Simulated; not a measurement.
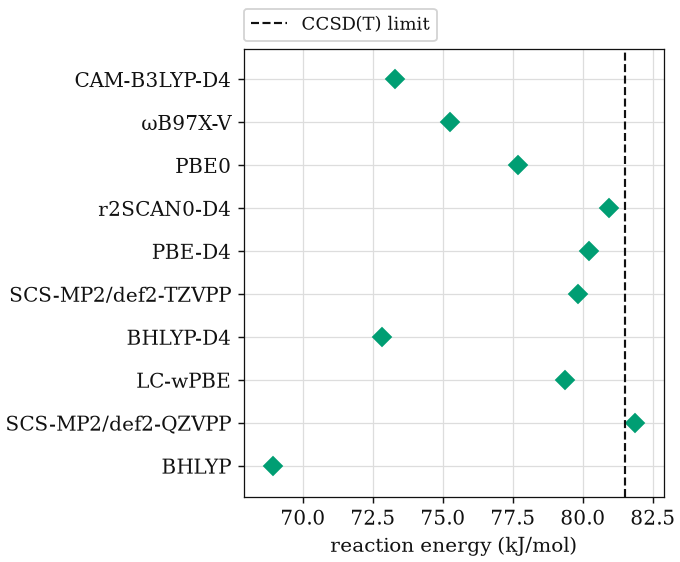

Electronic reaction energy of C₄H₁₀Si (CC[Si]CC) [singlet] + InH₃O ([OH][InH2]) → C₂H₆Si (CC[SiH]) [singlet] + C₂H₇InO (CC[O][InH2]) (SMILES in brackets) at several levels (functionals in def2-TZVPP unless a basis is named), isolated molecules at PBE0-D4 triple-zeta geometries, minima by their frequencies, no zero-point or thermal terms. The line is frozen-core CCSD(T) at the basis limit (MP2 extrapolated from triple and quadruple zeta, plus CCSD(T) less MP2 in a smaller set). No dispersion term is added to PBE0, LC-wPBE and BHLYP. The distance of SCS-MP2/def2-TZVPP and SCS-MP2/def2-QZVPP to the limit includes basis error. Core potentials past Kr.

### What do zero-point energy and temperature add?

Zero-point change −5.2 kJ/mol; at 298.15 K and 1 bar the CCSD(T) limit plus thermal terms gives an enthalpy of reaction of 75.6 and a free energy of 74.8 kJ/mol (harmonic PBE0-D4 modes, ideal gas).

### Give the values.

```tsv
level	kJ/mol	less CCSD(T) limit
CAM-B3LYP-D4	73.3	−8.2
ωB97X-V	75.2	−6.3
PBE0	77.7	−3.8
r2SCAN0-D4	80.9	−0.6
PBE-D4	80.2	−1.3
SCS-MP2/def2-TZVPP	79.8	−1.7
BHLYP-D4	72.8	−8.7
LC-wPBE	79.4	−2.1
SCS-MP2/def2-QZVPP	81.9	0.3
BHLYP	68.9	−12.6
CCSD(T) limit	81.5	0.0
```

Known limits of this run: outer-core shells are correlated without core-valence functions, which makes the correlated values less sure; spin-orbit coupling is left out, and with In it can shift these values; one conformer of each flexible molecule.
